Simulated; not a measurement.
CH₆AlN: several calculations on one system

Part 1: Relaxation

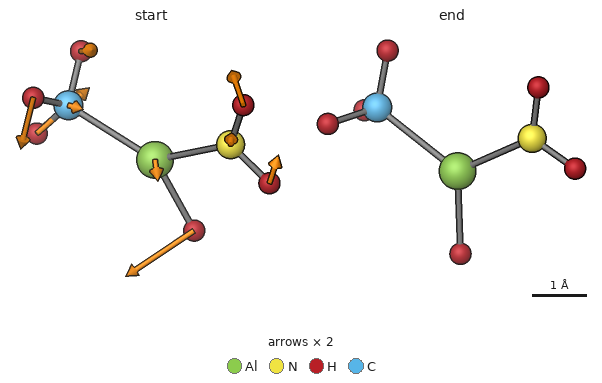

The structure of CH6AlN before (left) and after (right) a relaxation, at one scale. The orange arrows give the displacements, magnified 2 times.

A ball-and-stick model, seen at a tilt.

The run was meant to prepare an end point of a later path (reaction) calculation, from a guessed geometry; whether the relaxed structure still is that end point isn't judged here.

Method: RKS PBE0/def2-SVP.

Input file:
```yaml
crystal:
  periodic: [false, false, false]
  atoms:
    - { symbol: Al, position_ang: [0.270166, 0.035494, -0.056972] }
    - { symbol: "N", position_ang: [0.870909, -0.027857, 1.687676] }
    - { symbol: H, position_ang: [0.414778, -0.097736, 2.592268] }
    - { symbol: H, position_ang: [1.87873, 0.020376, 1.814023] }
    - { symbol: H, position_ang: [1.766119, 0.124797, -0.445848] }
    - { symbol: C, position_ang: [-1.502101, -0.007606, -0.869841] }
    - { symbol: H, position_ang: [-2.043322, -0.937763, -0.63217] }
    - { symbol: H, position_ang: [-2.133031, 0.830479, -0.531773] }
    - { symbol: H, position_ang: [-1.422848, 0.059815, -1.966664] }
basis:
  gaussian: { orbitals: def2-SVP }
hamiltonian:
  xc: pbe0
relax:
  f_tol: 0.03
  max_steps: 50
```

Run as
```bash
dft run input.yaml --threads 1 --pin off --max-ram 2048MiB --backend cpu --events-out ev --progress --plain --runs-dir out
```

### What changed between the two?

After 19 accepted moves (22 points after the start) the energy has fallen by 12.7 kcal/mol. The largest force component goes from 2 to 0.026 eV/Å. The line search rejected the trial steps at points 8, 13, 17 of the run, counted from 0. The forces were under the threshold at step 7 (counted from 0), but the run went on from there. The atom that moves furthest after the best rigid fit is H5 (0.78 Å). Largest moves by element: H 0.78 Å, Al 0.23 Å, N 0.18 Å, C 0.17 Å. Some distances before and after: Al1–N2 1.846 → 1.776 Å, Al1–H5 1.548 → 1.592 Å, Al1–C6 1.950 → 1.956 Å. Among the angles between lasting bonds that change: N2–Al1–H5 85.7° → 116.1°, H5–Al1–C6 140.8° → 123.3°, N2–Al1–C6 133.5° → 120.6°. Among other motions, groups turn about Al1–C6 by about 50°. Cost: 55 s on 1 thread of Arm Neoverse V1, on a shared host, peak memory 0.13 GiB.

Part 2: Relaxation

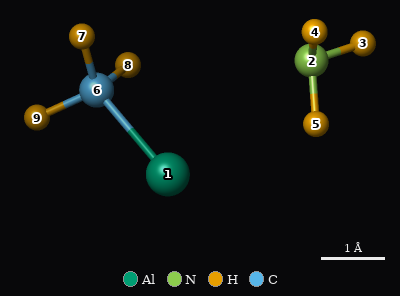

This is the input geometry for a relaxation of CH₆AlN. The picture is a ball-and-stick view, seen at a tilt.

The run was meant to prepare an end point of a later path (reaction) calculation, from a guessed geometry; whether the relaxed structure still is that end point isn't judged here.

The calculation used an electronic-structure code, RKS PBE0/def2-SVP.

The input:
```yaml
crystal:
  periodic: [false, false, false]
  atoms:
    - { symbol: Al, position_ang: [0.234208, 0.214849, -1.316024] }
    - { symbol: "N", position_ang: [1.222881, 0.042376, 1.62274] }
    - { symbol: H, position_ang: [1.243481, 0.800667, 2.302045] }
    - { symbol: H, position_ang: [1.559709, -0.797128, 2.089106] }
    - { symbol: H, position_ang: [1.914009, 0.27473, 0.884397] }
    - { symbol: C, position_ang: [-1.718997, -0.091864, -1.039985] }
    - { symbol: H, position_ang: [-1.921662, -1.0089, -0.457223] }
    - { symbol: H, position_ang: [-2.181415, 0.749445, -0.490177] }
    - { symbol: H, position_ang: [-2.252815, -0.184175, -2.004179] }
basis:
  gaussian: { orbitals: def2-SVP }
hamiltonian:
  xc: pbe0
relax:
  f_tol: 0.03
  max_steps: 50
```

Command:
```bash
dft run input.yaml --threads 1 --pin off --max-ram 2048MiB --backend cpu --events-out ev --progress --plain --runs-dir out
```

**Predict the outcome.**

The atom that moves furthest after the best rigid fit is H3 (1.11 Å). By element the largest moves are H 1.11 Å, N 0.65 Å, C 0.50 Å, Al 0.36 Å. Near-neighbour distances that change, for instance: Al1–N2 3.105 → 2.237 Å, Al1–C6 1.996 → 2.026 Å, N2–H5 1.038 → 1.020 Å, N2–H3 1.018 → 1.023 Å. New bonds form, among them: Al1–N2 (3.11 → 2.24 Å). Over 10 geometry steps the energy falls by 0.482 eV. Largest force component: 0.9 eV/Å at the start, 0.0091 eV/Å at the end.

The structure at the end:

```xyz
9

Al    0.5698    0.2011   -1.1799
N     1.0141    0.0977    1.0102
H     0.4482    0.7689    1.5354
H     0.7772   -0.8276    1.3768
H     1.9928    0.2735    1.2376
C    -1.3709   -0.0880   -0.6756
H    -1.5392   -1.0192   -0.0976
H    -1.7658    0.7422   -0.0547
H    -2.0268   -0.1486   -1.5616
```

After the run, drawn alike:

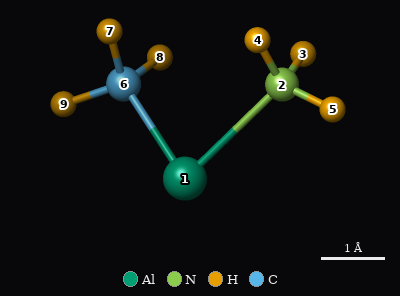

Limits of the set-up: the start holds two separate molecules, 2.8 Å apart at their closest, whose relative position is a soft coordinate and is computed without a dispersion correction.

Part 3: Path

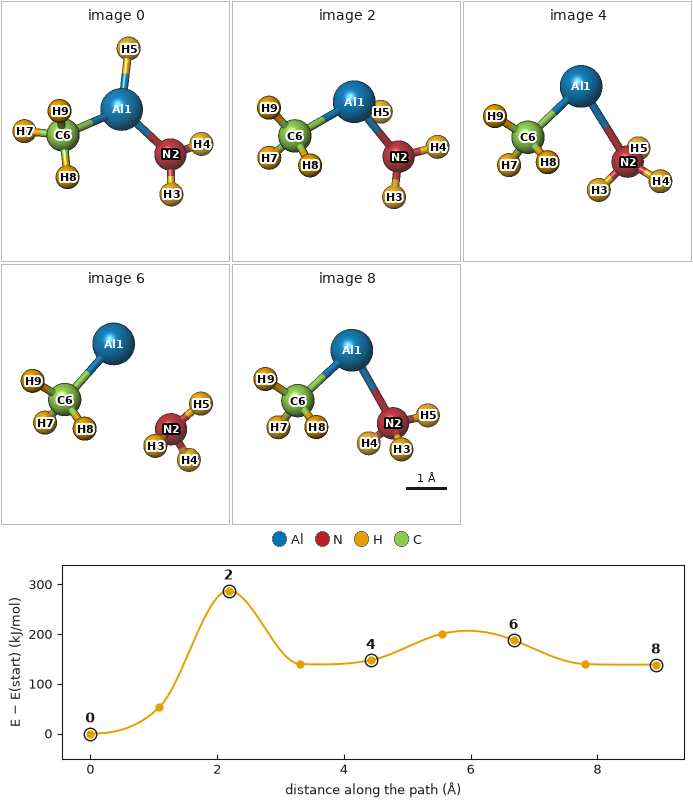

NEB run on CH$_{6}$AlN. Images are numbered from 0 (start) to 8 (end). The picture is a ball-and-stick view, seen at a tilt.

Theory: RKS PBE0/def2-SVP. Settings: 7 movable images; climbing image; force threshold 0.03 eV/Å; iteration limit 60; starting path through a guess of the saddle point.

### Describe the mechanism and the energy profile.

The energy climbs by 287.7 kJ/mol to image 2 and then falls by 148.9 kJ/mol, so the end point sits at +138.8 kJ/mol. The path has more than one stage, and so few images may leave a stage unresolved. Breaking: Al1–H5 (1.59 → 1.72 at the top → 2.81 Å). Forming: N2–H5 (2.86 → 1.46 at the top → 1.02 Å). The band converged in 31 iterations. The largest component of the band force went from 51 to 0.028 eV/Å. The climbing image converged on the top of the path. Its vibrational analysis gives one imaginary mode (1421i cm⁻¹), as a transition state must have.

The run took 7.8 min on 1 thread of Arm Neoverse V1 (shared host), peak memory 0.17 GiB.
